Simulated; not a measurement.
**One crystal, many levels of theory: GaN (honeycomb multilayer)**

Wanted: a ladder of band gaps for GaN (honeycomb multilayer), from density functionals to G0W0.

Method: density functionals, hybrids and G0W0, plane waves, PAW.

## 1. The starting structure

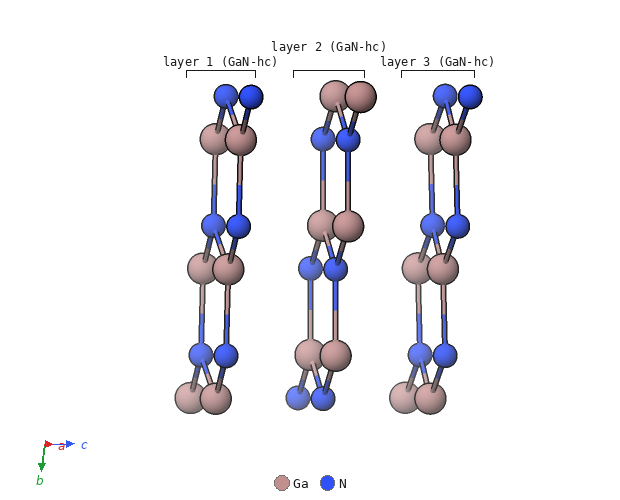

Start, viewed from the side, with the c axis across the page; gallium pink, nitrogen blue. 2×3×1 cells are drawn.

The cell holds 6 atoms: 3 Ga and 3 N. Its edges and angles: a = 3.278 Å, b = 3.278 Å, c = 32.900 Å, α = 90.0°, β = 90.0°, γ = 120.0°. Regions: layer 1 (GaN-hc), 2 atoms (1 Ga and 1 N); layer 2 (GaN-hc), 2 atoms (1 Ga and 1 N); layer 3 (GaN-hc), 2 atoms (1 Ga and 1 N). Vacuum lies along c.

The structure was relaxed with PBE-D3(BJ). The runs that relaxed it are not among those shown. The Coulomb interaction is cut off across the vacuum.

The logs state that the PAW files were generated under PBE.

## 2. PBE on the 6×6×1 mesh

Levels along a band path and on the mesh show where this functional puts the band edges.

This step: DFT, PBE, plane waves, PAW; PAW set soft_1.

Contents of input.yaml:

```yaml
crystal:
  lattice:
    - [3.2778388003, 0.0, 0.0]
    - [-1.6389194002, 2.8386916706, 0.0]
    - [0.0, 0.0, 32.9]
  atoms:
    - { symbol: Ga, position: [0.3333333333, 0.6666666667, 0.4276358944] }
    - { symbol: "N", position: [0.6666666667, 0.3333333333, 0.4261069584] }
    - { symbol: Ga, position: [0.6666666667, 0.3333333333, 0.5] }
    - { symbol: "N", position: [0.3333333333, 0.6666666667, 0.5] }
    - { symbol: Ga, position: [0.3333333333, 0.6666666667, 0.5723641056] }
    - { symbol: "N", position: [0.6666666667, 0.3333333333, 0.5738930416] }
  periodic: [true, true, false]
kpoints:
  mp_grid: { grid: [6, 6, 1] }
  band_path:
    path:
      - [0, 0, 0]
      - [0.5, 0, 0]
      - [0.3333333333333, 0.3333333333333, 0]
      - [0, 0, 0]
    npoints: 10
hamiltonian:
  xc: pbe
  pseudopotentials: { kind: paw, paw: { folder: soft_1 } }
scf:
  occupations: { method: fermi_dirac, width: 0.02 }
  n_extra_bands: 6
output:
  eigenvalues: true
  write_density: true
  write_potential: true
  elf: true
  volumetric_format: npy
```

Started as:

```sh
> dft run input.yaml --threads 4 --pin off --max-ram 17510MiB --backend cpu --events-out ev --progress --plain --runs-dir out
```

Numbers of over 12 decimals in the logs are rounded to 6 here.

Output:

```text
scf.n_extra_bands = 6 over 27 filled bands (N_el = 54.0): the run solves 33 bands
Engine: dft, aarch64-unknown-linux-gnu
Pseudopotentials: kind: paw
Pseudopotential: Ga, paw, valence charge 13, recommended cutoff 420 eV (normal), soft_1/Ga.paw
Pseudopotential: N, paw, valence charge 5, recommended cutoff 420 eV (normal), soft_1/N.paw
Functional definition: PBE
  parameter kappa = 0.804
  parameter beta = 0.066725
  exchange = pbe_x(kappa = kappa, mu = beta*pi^2/3)
  correlation = pbe_c(beta = beta)
Crystal: 6 atoms, lattice volume = 306.127 Å³
Basis set: ecut = 420 eV, 6085 PW (Γ)
Bands: 33, of which v1, the nominal top of the filled ones, is band 27 counted from 1 (26 counted from 0)
Symmetry: 12 space group operations
Space group: P-6m2 (ITA 187), of the structure as read, at distance tolerance 6.7e-5 Å
k-points: 7 of 36 (time reversal used)
Non-local potential: Ga, projectors of the file, l = 0: 2, l = 1: 2, l = 2: 3, l = 3: 1
Non-local potential: N, projectors of the file, l = 0: 2, l = 1: 2, l = 2: 1
PAW form: soft (Blöchl's): semilocal exchange-correlation on the pseudo side does not see the compensation charge
PAW one-centre angular grid: Ga, 590 points (default); XC on 64 Gauss nodes
PAW one-centre angular grid: N, 110 points (default); XC on 64 Gauss nodes
Initial density: superposition of atomic densities (neutral atoms: chi_scale 0, normalization atom)
Initial wavefunctions: pseudopotential atomic-orbital guess
Functional: x = pbe(κ = 0.804, μ = 0.219515), c = pbe(β = 0.066725)
SCF iter   1: F=—  HF=-12508.826839 eV  |F-HF|=—  |Δ(HF+E_count)|=         —  Δρ=8.07e-2  dr2=2.39e1  ethr=3.10e-3  ⟨swp⟩=11.9  Hψ=1488  notcnv=0
preconditioner: auto → Resta (q_TF=auto, 2.043 Å⁻¹)  ε∞=2.0  [insulator: Δε(μ)=3.663 eV  Ē_g=15.588 eV  σ=0.020 eV  W_gap=1.00  n_scr=20 (ndim 8)  ℏωp=15.6 eV  f_vac=0.725  D(μ)=0.00/eV (n_scr^D=0)  ε∞_Penn≈2.0  vacuum switching on, ρ_ref=1.8e-2 e/Å³]
SCF iter   2: F=—  HF=-12502.537295 eV  |F-HF|=—  |Δ(HF+E_count)|=    6.29e0  Δρ=3.53e-2  dr2=1.96e0  ethr=3.10e-3  ⟨swp⟩=4.4  Hψ=646  notcnv=0  defer=9
SCF iter   3: F=—  HF=-12502.097224 eV  |F-HF|=—  |Δ(HF+E_count)|=   4.40e-1  Δρ=1.30e-2  dr2=2.77e-1  ethr=3.10e-3  ⟨swp⟩=4.0  Hψ=593  notcnv=0  defer=9
SCF iter   4: F=—  HF=-12502.121436 eV  |F-HF|=—  |Δ(HF+E_count)|=   2.42e-2  Δρ=5.79e-3  dr2=7.19e-2  ethr=5.13e-4  ⟨swp⟩=4.1  Hψ=597  notcnv=0  defer=9
SCF iter   5: F=—  HF=-12502.087056 eV  |F-HF|=—  |Δ(HF+E_count)|=   3.44e-2  Δρ=1.01e-3  dr2=3.81e-3  ethr=1.33e-4  ⟨swp⟩=3.1  Hψ=526  notcnv=0  defer=9
SCF iter   6: F=—  HF=-12502.086238 eV  |F-HF|=—  |Δ(HF+E_count)|=   8.18e-4  Δρ=5.11e-4  dr2=5.92e-4  ethr=7.06e-6  ⟨swp⟩=3.0  Hψ=570  notcnv=0  defer=9
SCF iter   7: F=—  HF=-12502.086421 eV  |F-HF|=—  |Δ(HF+E_count)|=   1.83e-4  Δρ=1.31e-4  dr2=1.10e-4  ethr=1.10e-6  ⟨swp⟩=2.9  Hψ=458  notcnv=0  defer=9
SCF iter   8: F=—  HF=-12502.086446 eV  |F-HF|=—  |Δ(HF+E_count)|=   2.55e-5  Δρ=8.03e-5  dr2=1.97e-5  ethr=2.04e-7  ⟨swp⟩=3.3  Hψ=511  notcnv=0  defer=9
SCF iter   9: F=—  HF=-12502.086378 eV  |F-HF|=—  |Δ(HF+E_count)|=   6.82e-5  Δρ=2.37e-5  dr2=1.99e-6  ethr=3.65e-8  ⟨swp⟩=3.1  Hψ=496  notcnv=0  defer=9
SCF iter  10: F=—  HF=-12502.086378 eV  |F-HF|=—  |Δ(HF+E_count)|=   4.04e-7  Δρ=8.65e-6  dr2=2.01e-7  ethr=3.69e-9  ⟨swp⟩=2.7  Hψ=478  notcnv=0  defer=9
SCF iter  11: F=-12502.086378 eV  HF=-12502.086378 eV  |F-HF|=4.75e-9  |Δ(HF+E_count)|=   1.56e-7  Δρ=1.96e-6  dr2=1.11e-8  ethr=1.85e-10  ⟨swp⟩=17.3  Hψ=1366  notcnv=0
SCF 1 converged in 11 iterations: F = -12502.086378 eV  dr2 = 1.11e-8
[...]
NSCF: frozen V_eff on 31 k-points
WARN: The output density's exchange-correlation potential varies sharply where the density is thin. Do not read a vacuum level from v_tot or v_xc, or from such a field of the output density. On a cell that repeats whose density bears no net charge and no dipole along the vacuum's axis use v_es (v_loc + v_h of the components); under efield.dipole_correction with no amplitude use v_es + v_field, which holds any externa [...]
SCF converged after 11 iterations
Free energy (F): -12502.086378 eV
Harris-Foulkes:  -12502.086378 eV  (|F-HF|=4.75e-9)
Internal energy: -12502.086378 eV  (E = F + TS)
E sigma→0 (E₀):  -12502.086378 eV
Fermi energy:    -4.288025 eV
--- Per-component energies (eV) ---
  E_band       = -823.812777
  E_kinetic    = 719.214682
  E_local      = -172409.580701  (includes V_loc(G=0)·N_el)
  E_nonlocal   = -164.985674
  E_hartree    = 86363.587921
  E_xc         = -365.353916
  E_vxc        = -390.501017  (∫ρ·V_xc dr)
  E_paw        = -6372.046652  (= ΣΔE_a)
  E_vpaw       = -1305.142209  (= ΣTr[D̂ρ^β])
  E_aug_tail   = 0.002067  (compensation charges beyond the density's cutoff)
  E_ewald      = 79727.075894
  E_smearing   = -0.000000  (= −TS)
  E_closure    = -0.000000  (closes the sum)
  Σ components = -12502.086378   (vs F -12502.086378, Δ=0.00e0)
--- Band table (eV; the first three rows and the last of 7) ---
  k-point 0: bands = [... 23 lower, -5.9258, -5.9258, -5.6830, -5.6830, -3.3497, -2.0817, -1.8739 (-1.8739°), -0.3785 (-0.3866°), ... 2 higher]
  k-point 1: bands = [... 23 lower, -6.8019, -6.4008, -6.0645, -5.3360, -1.9416, -1.4191 (-1.4191°), -0.6801 (-0.6801°), 0.0790 (0.0742°), ... 2 higher]
  k-point 2: bands = [... 23 lower, -7.2204, -6.7776, -6.2454, -5.4157, -0.9350, -0.7084, -0.4763, 0.7150 (0.7150°), ... 2 higher]
  k-point 6: bands = [... 23 lower, -8.8638, -6.6031, -6.4638, -5.3248, 0.1149, 0.8729, 1.9863, 2.0098, ... 2 higher]
  ° read free of the cell's end (the report's vacuum.weakly_bound_levels)
```

The job ended after 5.2 s (4 threads of Arm Neoverse V2, shared host; peak memory 0.61 GiB; 20 s of CPU time).

Numbers from this step:

```
filled bands                    : 27
gap                             : 1.898 eV
valence top at                  : k = (0.133, 0.133, 0.000)
conduction bottom at            : Γ
least direct gap                : 2.333 eV
cell height                     : 32.9 Å
thickness between outer atoms   : 4.862 Å
ionisation potential (top face) : 5.248 eV
electron affinity (top face)    : 3.350 eV
```

Over mesh and path the gap is 1.898 eV, from k = (0.133, 0.133, 0.000) to k = Γ. The least direct gap found is 2.333 eV, at k = Γ. On the 6×6×1 mesh alone the same run gives 1.913 eV, so that mesh misses an edge of PBE: 1.913 − 1.898 = +0.015 eV. The program's warnings for this run: xc potential rough in thin density.

## 3. PBE+SOC on the 6×6×1 mesh

This run has two-component orbitals with spin-orbit coupling.

This step: DFT, PBE with spin-orbit coupling, plane waves, PAW; PAW set soft_1.

input.yaml, the sections that differ from step 2:

```yaml
kpoints:
  mp_grid: { grid: [6, 6, 1] }
  band_path:
    path:
      - [0.0, 0.0, 0.0]
      - [0.5, 0.0, 0.0]
      - [0.3333333333, 0.3333333333, 0.0]
      - [0.1333333333, 0.1333333333, 0.0]
    npoints: 1
hamiltonian:
  xc: pbe
  pseudopotentials: { kind: paw_fr, paw: { folder: soft_1 } }
scf:
  occupations: { method: fixed }
  n_extra_bands: 12
magnetization:
  noncollinear: true
  spin_orbit: true
# crystal, output: as in step 2
```

Output:

```text
[...]
non-collinear run that drives no moment, with spin-orbit: no starting moment large enough to seed its density (crystal.atoms[].spin), no starting occupations that ask for one, no magnetisation constraint and no magnetic field, so the semilocal B_xc is pinned to zero
Crystal: 6 atoms, lattice volume = 306.127 Å³
Basis set: ecut = 420 eV, 6085 PW (Γ)
Bands: 66, of which v1, the nominal top of the filled ones, is band 54 counted from 1 (53 counted from 0)
Symmetry: 12 space group operations + 12 with time reversal
[...]
k-points: 7 of 36 (time reversal used)
Projection manifold: j_resolved (fully-relativistic pseudo-atomic orbitals)
[...]
site 2: m = (+0.0000, +0.0000, +0.0000) μB, |m| = 0.0000 μB  (R = 0.78 Å)
  site 3: m = (+0.0000, +0.0000, +0.0000) μB, |m| = 0.0000 μB  (R = 0.78 Å)
  site 4: m = (+0.0000, +0.0000, +0.0000) μB, |m| = 0.0000 μB  (R = 0.78 Å)
  site 5: m = (+0.0000, +0.0000, +0.0000) μB, |m| = 0.0000 μB  (R = 0.78 Å)
Free energy (F): -12502.326870 eV
[...]
Internal energy: -12502.326870 eV  (E = F + TS)
E sigma→0 (E₀):  -12502.326870 eV
Fermi energy:    -5.262272 eV
[...]
--- Band table (eV; the first three rows and the last of 7) ---
  k-point 0: bands = [... 50 lower, -5.6869, -5.6869, -5.6801, -5.6801, -3.3497, -3.3497, -2.0818, -2.0818, ... 8 higher]
  k-point 1: bands = [... 50 lower, -6.0651, -6.0651, -5.3363, -5.3363, -1.9419, -1.9419, -1.4194 (-1.4194°), -1.4194 (-1.4194°), ... 8 higher]
  k-point 2: bands = [... 50 lower, -6.2456, -6.2456, -5.4159, -5.4159, -0.9365, -0.9365, -0.7085, -0.7085, ... 8 higher]
  k-point 6: bands = [... 50 lower, -6.4676, -6.4605, -5.3279, -5.3220, 0.1117, 0.1134, 0.8694, 0.8739, ... 8 higher]
  ° read free of the cell's end (the report's vacuum.weakly_bound_levels)
[key lines of the parts left out:]
SCF converged after 11 iterations
Magnetization: |M| = 0.0000 μB,  M = (+0.0000, +0.0000, +0.0000) μB
```

It took 25 s on 4 threads; peak memory 1.8 GiB; 88 s of CPU time.

This step gave:

```
gap                             : 1.897 eV
valence top at                  : k = (0.133, 0.133, 0.000)
conduction bottom at            : Γ
least direct gap                : 2.330 eV
cell height                     : 32.9 Å
thickness between outer atoms   : 4.862 Å
ionisation potential (top face) : 5.246 eV
electron affinity (top face)    : 3.350 eV
```

Over mesh and listed points the gap is 1.897 eV, from k = (0.133, 0.133, 0.000) to k = Γ. The least direct gap found is 2.330 eV, at k = Γ. On the 6×6×1 mesh alone the same run gives 1.913 eV, so that mesh misses an edge of PBE+SOC: 1.913 − 1.897 = +0.016 eV. PBE+SOC against PBE: 1.897 − 1.898 = −0.001 eV, with the same mesh, set of files (read in its fully relativistic form for the spin-orbit run) and cutoff, and both edges at the same k points. The spin-orbit run sees mesh and listed points alone, so its gap is an upper bound: the coupling can move an edge off these points, the more so as this crystal has no centre of inversion, and the change over the zone, its sign included where it is small, is not known. The program's warnings for this run: xc potential rough in thin density.

## 4. HSE06 on the 6×6×1 mesh

HSE06 mixes in a quarter of exact exchange at short range.

This step: DFT, HSE06, plane waves, PAW; PAW set soft_1.

input.yaml, as its differences from that of step 3:

```diff
@@ -23,15 +23,8 @@
 hamiltonian:
-  xc: pbe
-  pseudopotentials: { kind: paw_fr, paw: { folder: soft_1 } }
+  xc: hse06
+  pseudopotentials: { kind: paw, paw: { folder: soft_1 } }
 scf:
   occupations: { method: fixed }
-  n_extra_bands: 12
-magnetization:
-  noncollinear: true
-  spin_orbit: true
+  n_extra_bands: 6
 output:
   eigenvalues: true
-  write_density: true
-  write_potential: true
-  elf: true
-  volumetric_format: npy
```

Output:

```text
[...]
davidson cushion auto → on  (no smearing: the cushion is to keep the highest requested band from converging to the state above it; pin scf.eigensolver.cushion to override)
Crystal: 6 atoms, lattice volume = 306.127 Å³
Basis set: ecut = 420 eV, 6085 PW (Γ)
Bands: 33, of which v1, the nominal top of the filled ones, is band 27 counted from 1 (26 counted from 0)
Symmetry: 12 space group operations
[...]
k-points: 7 of 36 (time reversal used)
[...]
k-point 0: bands = [... 23 lower, -6.6109, -6.6101, -6.3417, -6.3417, -2.7757, -1.5347, -1.0576, -0.1961, ... 2 higher]
  k-point 1: bands = [... 23 lower, -7.5521, -7.1137, -6.7438, -5.9823, -1.3837, -0.9000, 0.1442, 0.3839, ... 2 higher]
  k-point 2: bands = [... 23 lower, -7.9844, -7.4995, -6.9876, -6.1059, -0.3453, -0.0381, 0.1612, 1.4284, ... 2 higher]
  k-point 6: bands = [... 23 lower, -9.7423, -7.3564, -7.2555, -6.0242, 0.7772, 1.6106, 2.7599, 2.8164, ... 2 higher]
  the weakly bound empty levels are not read free of the cell's end (exact_exchange)
[key lines of the parts left out:]
Free energy (F): -12503.411808 eV
Fermi energy:    -5.933997 eV
```

Elapsed: 63 s, on 4 threads; peak memory 3.9 GiB; 3.9 min of CPU time.

This step gave:

| Item | Value |
| --- | --- |
| gap | 3.129 eV |
| valence top at | k = (0.133, 0.133, 0.000) |
| conduction bottom at | Γ |
| least direct gap | 3.566 eV |
| ionisation potential (top face) | 5.905 eV |
| electron affinity (top face) | 2.776 eV |
| exact-exchange fraction | 0.25 |

Over mesh and listed points the gap is 3.129 eV, from k = (0.133, 0.133, 0.000) to k = Γ. The least direct gap found is 3.566 eV, at k = Γ. On the 6×6×1 mesh alone the same run gives 3.158 eV, so that mesh misses an edge of HSE06: 3.158 − 3.129 = +0.029 eV. HSE06 against PBE: 3.129 − 1.898 = +1.231 eV, with the same mesh, files and cutoff, and both edges at the same k points.

[end of part 1 of 2]

[Paths, hosts, dates, memory and timing lines, banners, echoed tables and standing remarks are left out of the program output.]

[Logs are printed without paths, hosts, clocks, repeated set-up lines and the standing remarks that a program may print on its own settings, such as how far it seeks lower states.]

[Runs of the session that timed out or met a known fault of the program may be left out.]

[Cells called generated may have been cut or substituted from an entry of the Crystallography Open Database or the Materials Project.]

[Hosts, paths, dates, database ids (printed as entryN), source tags and the programs' standing remarks are cut or masked in the printed files.]
